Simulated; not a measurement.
# AlGa5Sb6 (zincblende [001] superlattice): band gap by G0W0 on LDA

Wanted: the gap of AlGa5Sb6 (zincblende [001] superlattice) with a many-body correction, and the time that it takes.

Method: LDA, then G0W0 on it, plane waves, PAW.

### 1. Starting point

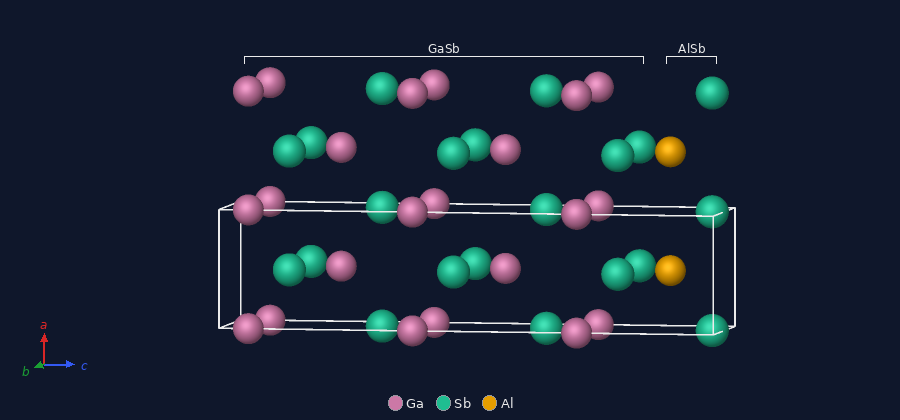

The cell as given, from the side, with the c axis across the page (gallium pink, antimony teal, aluminium orange). 2×1×1 cells are drawn. Some periodic images of atoms are drawn too.

The cell holds 12 atoms: 5 Ga, 6 Sb and 1 Al. Cell: a = 4.291 Å, b = 4.291 Å, c = 18.115 Å, α = 90.0°, β = 90.0°, γ = 90.0°. It derives from GaSb. Regions: GaSb, 10 atoms (5 Ga and 5 Sb); AlSb, 2 atoms (1 Al and 1 Sb). The structure's axis is c.

Coordinates:

```cif
data_structure
_symmetry_space_group_name_H-M 'P 1'
_symmetry_Int_Tables_number 1
_cell_length_a 4.2908
_cell_length_b 4.2910
_cell_length_c 18.1154
_cell_angle_alpha 90.000
_cell_angle_beta 90.000
_cell_angle_gamma 90.000
_cell_volume 333.54
loop_
_atom_site_label
_atom_site_type_symbol
_atom_site_fract_x
_atom_site_fract_y
_atom_site_fract_z
_atom_site_occupancy
Ga1 Ga 0.00000 0.00000 0.04278 1
Sb2 Sb 0.50000 0.00000 0.12579 1
Ga3 Ga 0.50000 0.50000 0.20880 1
Sb4 Sb 0.00000 0.50000 0.29186 1
Ga5 Ga 0.00000 0.00000 0.37491 1
Sb6 Sb 0.50000 0.00000 0.45796 1
Ga7 Ga 0.50000 0.50000 0.54102 1
Sb8 Sb 0.00000 0.50000 0.62403 1
Ga9 Ga 0.00000 0.00000 0.70703 1
Sb10 Sb 0.50000 0.00000 0.79035 1
Al11 Al 0.50000 0.50000 0.87490 1
Sb12 Sb 0.00000 0.50000 0.95947 1
```

The structure was relaxed with LDA. The runs that relaxed it are not among those shown. Spin-orbit coupling is left out unless a step names it.

The logs state that the PAW files were generated under PBE.

### 2. Bands along the symmetry lines

Levels along a band path and on the mesh show where this functional puts the band edges.

This step: DFT, LDA, plane waves, PAW; PAW set soft_1.

Input file input.yaml:

```yaml
crystal:
  lattice:
    - [4.290833383, 0.0, 0.0]
    - [0.0, 4.2910209117, 0.0]
    - [0.0, 0.0, 18.1153726145]
  atoms:
    - { symbol: Ga, position: [0.0, 0.0, 0.0427845421] }
    - { symbol: Sb, position: [0.5, 0.0, 0.1257917858] }
    - { symbol: Ga, position: [0.5, 0.5, 0.2087983461] }
    - { symbol: Sb, position: [0.0, 0.5, 0.2918598462] }
    - { symbol: Ga, position: [0.0, 0.0, 0.3749094363] }
    - { symbol: Sb, position: [0.5, 0.0, 0.4579637577] }
    - { symbol: Ga, position: [0.5, 0.5, 0.5410207173] }
    - { symbol: Sb, position: [0.0, 0.5, 0.6240313952] }
    - { symbol: Ga, position: [0.0, 0.0, 0.7070315066] }
    - { symbol: Sb, position: [0.5, 0.0, 0.7903505144] }
    - { symbol: Al, position: [0.5, 0.5, 0.8749023139] }
    - { symbol: Sb, position: [0.0, 0.5, 0.9594659207] }
kpoints:
  mp_grid: { grid: [6, 6, 2] }
  band_path:
    path:
      - [[0.0, 0.0, 0.0], [0.5, 0.0, 0.0], [0.5, 0.5, 0.0], [0.0, 0.5, 0.0], [0.0, 0.0, 0.0], [0.0, 0.0, 0.5], [0.5, 0.0, 0.5], [0.5, 0.5, 0.5], [0.0, 0.5, 0.5], [0.0, 0.0, 0.5]]
      - [[0.5, 0.0, 0.0], [0.5, 0.0, 0.5]]
      - [[0.0, 0.5, 0.0], [0.0, 0.5, 0.5]]
      - [[0.5, 0.5, 0.0], [0.5, 0.5, 0.5]]
    npoints: 10
hamiltonian:
  xc: lda
  pseudopotentials: { kind: paw, paw: { folder: soft_1 }, xc_functional: pbe }
scf:
  occupations: { method: fermi_dirac, width: 0.02 }
  n_extra_bands: 8
output:
  eigenvalues: true
  write_density: true
  write_potential: true
  elf: true
  volumetric_format: npy
```

Started as:

```
$ dft run input.yaml --threads 3 --pin off --max-ram 92160MiB --backend cuda --events-out ev --progress --plain --runs-dir out --devices 1 --max-vram 13GiB
```

Numbers of over 12 decimals in the logs are rounded to 6 here.

Log:

```text
Warning: 4 symmetry operations that the atoms keep within the bar at which the run's group was sought (crystal.symmetry.tolerance 1.0e-5, or twice it) were not taken beside the 4 unitary ones that the detection took (of a slab, those that keep its plane). If the more symmetric cell is meant, write the vectors of crystal.lattice to more decimals, or, with the positions in fractional coordinates, give it by lengths and [...]
scf.n_extra_bands = 8 over 79 filled bands (N_el = 158.0): the run solves 87 bands
GPUs: using 1 of 1 available (devices: 1).
Engine: dft, x86_64-unknown-linux-gnu
Pseudopotentials: kind: paw
Pseudopotential: Ga, paw, valence charge 13, recommended cutoff 420 eV (normal), soft_1/Ga.paw
Pseudopotential: Sb, paw, valence charge 15, recommended cutoff 420 eV (normal), soft_1/Sb.paw
Pseudopotential: Al, paw, valence charge 3, recommended cutoff 420 eV (normal), soft_1/Al.paw
Functional definition: SPW92
  exchange = slater_x
  correlation = pw_c
device memory: the entry about to start is reckoned to put 6.5 GiB on a device that reports 34.3 GiB free (of which the cap on the GPU budget leaves the run 13.0 GiB)
GPU FFT provider: cuFFT
GPU libraries: cuBLAS 13.8.2, cuFFT 12.4.0, cuSOLVER 12.3.4
Crystal: 12 atoms, lattice volume = 333.541 Å³
Basis set: ecut = 420 eV, 6493 PW (Γ)
Bands: 87, of which v1, the nominal top of the filled ones, is band 79 counted from 1 (78 counted from 0)
Symmetry: 4 space group operations
Space group: Pmm2 (ITA 25), of the structure as read, at distance tolerance 6.9e-5 Å
k-points: 32 of 72
Non-local potential: Ga, projectors of the file, l = 0: 2, l = 1: 2, l = 2: 3, l = 3: 1
Non-local potential: Sb, projectors of the file, l = 0: 2, l = 1: 2, l = 2: 2, l = 3: 1
Non-local potential: Al, projectors of the file, l = 0: 2, l = 1: 2, l = 2: 1
PAW form: soft (Blöchl's): semilocal exchange-correlation on the pseudo side does not see the compensation charge
PAW frozen core: Ga, regenerated for the run's functional, and the local potential with it (the file was generated under x = pbe(κ = 0.804, μ = 0.219515), c = pbe(β = 0.066725))
PAW frozen core: Sb, regenerated for the run's functional, and the local potential with it (the file was generated under x = pbe(κ = 0.804, μ = 0.219515), c = pbe(β = 0.066725))
PAW frozen core: Al, regenerated for the run's functional, and the local potential with it (the file was generated under x = pbe(κ = 0.804, μ = 0.219515), c = pbe(β = 0.066725))
PAW one-centre angular grid: Ga, 590 points (default); XC on 64 Gauss nodes
PAW one-centre angular grid: Sb, 590 points (default); XC on 64 Gauss nodes
PAW one-centre angular grid: Al, 110 points (default); XC on 64 Gauss nodes
Initial density: superposition of atomic densities (chi_scale 0.1, normalization cell, long waves kept (reshape's long-wave potential 0.02 eV rms))
Initial wavefunctions: pseudopotential atomic-orbital guess
GPU buffer pool allocated for 112500 grid points (all kernels)
GPU transforms: local potential and band sums: pruned to the plane-wave sphere, on 30×30×125
Functional: x = slater, c = lda
SCF iter   1: F=—  HF=-57065.390212 eV  |F-HF|=—  |Δ(HF+E_count)|=         —  Δρ=3.18e-2  dr2=2.79e0  ethr=3.10e-3  ⟨swp⟩=6.2  Hψ=10475  notcnv=0
preconditioner: auto → Resta (q_TF=auto, 2.409 Å⁻¹)  ε∞=3.6  [insulator: Δε(μ)=0.215 eV  Ē_g=12.509 eV  σ=0.020 eV  W_gap=0.99  n_scr=84 (ndim 8)  ℏωp=20.1 eV  f_vac=0.001  D(μ)=0.02/eV (n_scr^D=0)  ε∞_Penn≈3.6]
SCF iter   2: F=—  HF=-57064.856807 eV  |F-HF|=—  |Δ(HF+E_count)|=   5.33e-1  Δρ=1.81e-2  dr2=9.76e-1  ethr=1.76e-3  ⟨swp⟩=2.0  Hψ=3566  notcnv=0  defer=81
SCF iter   3: F=—  HF=-57064.587593 eV  |F-HF|=—  |Δ(HF+E_count)|=   2.69e-1  Δρ=1.84e-3  dr2=1.86e-2  ethr=6.17e-4  ⟨swp⟩=2.3  Hψ=3666  notcnv=0  defer=81
SCF iter   4: F=—  HF=-57064.588151 eV  |F-HF|=—  |Δ(HF+E_count)|=   5.59e-4  Δρ=1.50e-3  dr2=5.38e-3  ethr=1.18e-5  ⟨swp⟩=2.9  Hψ=5950  notcnv=0  defer=81
SCF iter   5: F=—  HF=-57064.587650 eV  |F-HF|=—  |Δ(HF+E_count)|=   5.01e-4  Δρ=4.20e-4  dr2=9.25e-4  ethr=3.40e-6  ⟨swp⟩=2.0  Hψ=4440  notcnv=0  defer=81
SCF iter   6: F=—  HF=-57064.586268 eV  |F-HF|=—  |Δ(HF+E_count)|=   1.38e-3  Δρ=1.22e-4  dr2=6.58e-5  ethr=5.85e-7  ⟨swp⟩=2.0  Hψ=4271  notcnv=0  defer=81
SCF iter   7: F=—  HF=-57064.587070 eV  |F-HF|=—  |Δ(HF+E_count)|=   8.03e-4  Δρ=3.76e-5  dr2=1.21e-5  ethr=4.16e-8  ⟨swp⟩=2.0  Hψ=4342  notcnv=0  defer=81
SCF iter   8: F=—  HF=-57064.587072 eV  |F-HF|=—  |Δ(HF+E_count)|=   1.61e-6  Δρ=1.50e-5  dr2=6.75e-6  ethr=7.64e-9  ⟨swp⟩=2.0  Hψ=4280  notcnv=0  defer=81
SCF iter   9: F=—  HF=-57064.587072 eV  |F-HF|=—  |Δ(HF+E_count)|=   2.55e-7  Δρ=8.73e-6  dr2=8.42e-7  ethr=4.27e-9  ⟨swp⟩=2.0  Hψ=2944  notcnv=0  defer=81
SCF iter  10: F=-57064.587071 eV  HF=-57064.587072 eV  |F-HF|=5.96e-8  |Δ(HF+E_count)|=   1.50e-7  Δρ=2.42e-6  dr2=8.57e-8  ethr=6.33e-11  ⟨swp⟩=8.4  Hψ=9870  notcnv=0
SCF 1 converged in 10 iterations: F = -57064.587071 eV  dr2 = 8.57e-8
  greatest PAW one-centre occupation: 0.996 electrons in one spin orbital (limit 2), on the Sb atom at site 3 (counted from 0), in its partial waves of l = 2
device memory: the entry about to start is reckoned to put 5.5 GiB on a device that reports 34.1 GiB free (of which the cap on the GPU budget leaves the run 13.0 GiB)
NSCF: frozen V_eff on 124 k-points
SCF converged after 10 iterations
Free energy (F): -57064.587071 eV
Harris-Foulkes:  -57064.587072 eV  (|F-HF|=5.96e-8)
Internal energy: -57064.587047 eV  (E = F + TS)
E sigma→0 (E₀):  -57064.587059 eV
Entropy (-TS):   -0.000024 eV (-0.002 meV/atom)
Fermi energy:    7.802300 eV
--- Per-component energies (eV) ---
  E_band       = -1499.392061
  E_kinetic    = 1576.799168
  E_local      = -20024.128320  (includes V_loc(G=0)·N_el)
  E_nonlocal   = 1922.487970
  E_hartree    = 10054.794693
  E_xc         = -942.490139
  E_vxc        = -857.626180  (∫ρ·V_xc dr)
  E_paw        = -36402.564097  (= ΣΔE_a)
  E_vpaw       = -4226.525352  (= ΣTr[D̂ρ^β])
  E_aug_tail   = -0.000384  (compensation charges beyond the density's cutoff)
  E_ewald      = -13261.536926
  E_core_change = 12.050989  (= ΣΔE_core)
  E_smearing   = -0.000024  (= −TS)
  E_closure    = -0.000000  (closes the sum)
  Σ components = -57064.587071   (vs F -57064.587071, Δ=0.00e0)
--- Band table (eV; the first three rows and the last of 32) ---
  k-point 0: bands = [... 75 lower, 6.6545, 7.6574, 7.6579, 7.6724, 7.9188, 8.4982, 8.5032, 8.6863, ... 4 higher]
  k-point 1: bands = [... 75 lower, 7.2483, 7.2488, 7.3477, 7.3481, 8.4015, 8.4861, 8.7844, 8.8920, ... 4 higher]
  k-point 2: bands = [... 75 lower, 6.7092, 6.7407, 6.9567, 7.5327, 8.7789, 9.0540, 9.1032, 9.1693, ... 4 higher]
  k-point 31: bands = [... 75 lower, 4.8695, 4.8695, 4.8970, 4.8971, 8.9134, 9.0715, 9.0834, 9.1738, ... 4 higher]
```

Wall time 29 s (1 × NVIDIA H100 80GB HBM3 (shared by 6 runs) with 3 threads of AMD EPYC 7R13 (Zen 3), shared host); peak memory 1.3 GiB; 68 s of CPU time.

Numbers from this step:

| Item | Value |
| --- | --- |
| filled bands | 79 |
| gap | 0.2464 eV |
| valence top at | Γ |
| conduction bottom at | Γ |
| least direct gap | 0.2464 eV |

Over mesh and path the gap is 0.246 eV, direct, at k = Γ. The program's warnings for this run: near symmetry operations not taken.

The electronic bands at the labelled points (eV, zero at the top of the highest nominally filled band):

```tsv
point	band 76	band 77	band 78	band 79	band 80	band 81	band 82	band 83
Γ	-1.02	-0.01	-0.01	0.00	0.25	0.83	0.83	1.01
X	-1.21	-1.20	-1.20	-1.20	0.98	1.04	1.05	1.37
S	-2.61	-2.61	-2.61	-2.60	0.79	1.01	1.10	1.10
Y	-1.21	-1.20	-1.20	-1.20	0.98	1.04	1.05	1.37
Γ	-1.02	-0.01	-0.01	0.00	0.25	0.83	0.83	1.01
Z	-0.42	-0.42	-0.32	-0.32	0.73	0.81	1.11	1.22
U	-1.18	-1.18	-1.16	-1.13	0.36	0.60	1.75	1.78
R	-2.80	-2.80	-2.78	-2.78	1.24	1.40	1.41	1.50
T	-1.18	-1.18	-1.16	-1.13	0.36	0.60	1.75	1.78
Z	-0.42	-0.42	-0.32	-0.32	0.73	0.81	1.11	1.22
jump to X	-1.21	-1.20	-1.20	-1.20	0.98	1.04	1.05	1.37
U	-1.18	-1.18	-1.16	-1.13	0.36	0.60	1.75	1.78
jump to Y	-1.21	-1.20	-1.20	-1.20	0.98	1.04	1.05	1.37
T	-1.18	-1.18	-1.16	-1.13	0.36	0.60	1.75	1.78
jump to S	-2.61	-2.61	-2.61	-2.60	0.79	1.01	1.10	1.10
R	-2.80	-2.80	-2.78	-2.78	1.24	1.40	1.41	1.50
```

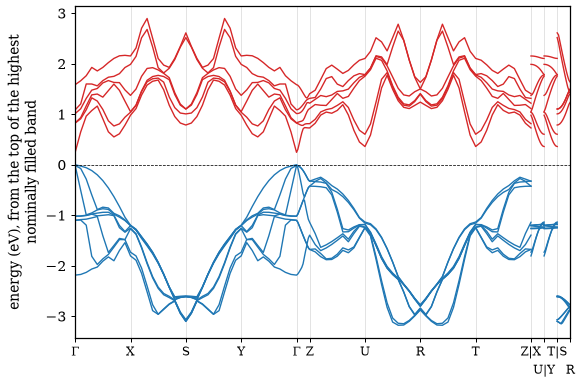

Electronic bands along the path; lines of filled and empty bands in two colours.

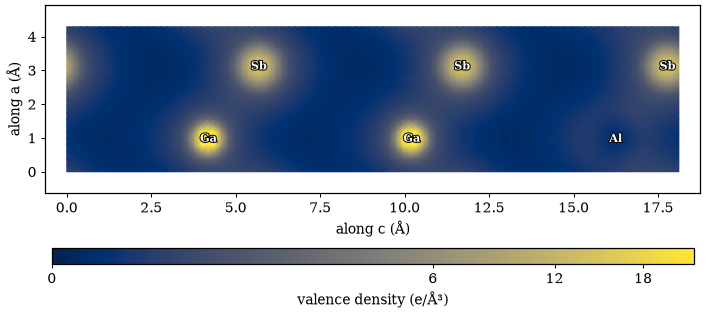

Valence density in the ca plane at fractional y = 0.500, with atoms of Ga and Sb and Al within 0.2 Å of it. It is the smooth field of the valence electrons, not physical close to the nuclei. The map starts off the cell's origin, so that atoms lie inside it. The colour scale is stretched toward low values.

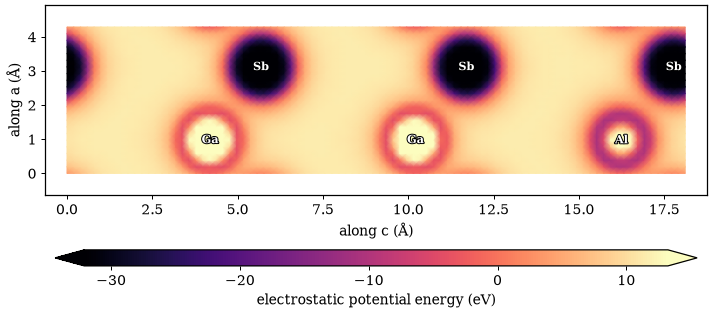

Electrostatic potential energy in the ca plane at fractional y = 0.500, with atoms of Ga and Sb and Al within 0.2 Å of it. With pseudopotentials it is smooth inside the atoms' cores, unlike the true potential. The map starts off the cell's origin, so that atoms lie inside it.

[end of part 1 of 2]

[Paths, hosts, dates, memory and timing lines, banners, echoed tables and standing remarks are left out of the program output.]

[Logs are printed without paths, hosts, clocks, repeated set-up lines and the standing remarks that a program may print on its own settings, such as how far it seeks lower states.]

[Runs of the session that timed out or met a known fault of the program may be left out.]

[Cells called generated may have been cut or substituted from an entry of the Crystallography Open Database or the Materials Project.]

[Hosts, paths, dates, database ids (printed as entryN), source tags and the programs' standing remarks are cut or masked in the printed files.]

[Where an RPA ε∞ is given, it is that of the G0W0 mesh and is not shown converged in it. Names of k-points follow the symmetry that the program found, which can be lower than the space group named. Band edges on a path are those of the sampled points; other points can move an edge, and change direct to indirect where valleys lie close.]

[Hybrid gaps are those of their k-mesh and are not shown converged in it.]
